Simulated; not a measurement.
# The band structure of BiBr₃ monolayer

BiBr₃ monolayer; a = 7.013 Å in the plane. The bands below were taken from a PBEsol calculation by the program (a plane-wave cutoff of 420 eV and 12 × 12 × 1 k-points). Zero is the top of the valence band.

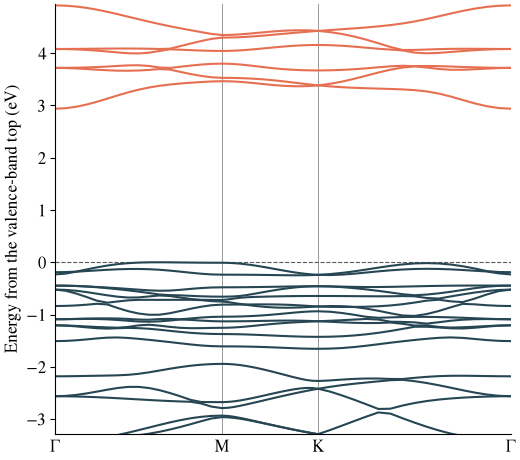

Along this path the valence-band top lies between M and Γ (about 37 % of the way from M) and the conduction-band bottom at Γ. The gap between them is 2.94 eV and indirect; the smallest vertical gap is 3.13 eV, at Γ. The top valence bands (2 of them) reach down to −0.2 eV. A gap of 0.2 eV parts them from the next set. PBEsol as a rule gives too small a gap, so the measured one is probably larger. Spin–orbit coupling is left out.

```
point  highest filled (eV)  lowest empty (eV)  difference (eV)
    Γ                −0.19               2.94             3.13
    M                −0.01               3.46             3.47
    K                −0.24               3.38             3.63
```

Measured cost: 32 s on 4 threads of AMD EPYC 9R14 (Zen 4), shared host (SCF, bands and DOS, PBEsol-D3(BJ), BiBr3, 8 atoms, k-mesh 12×12×1, cutoff 420 eV).
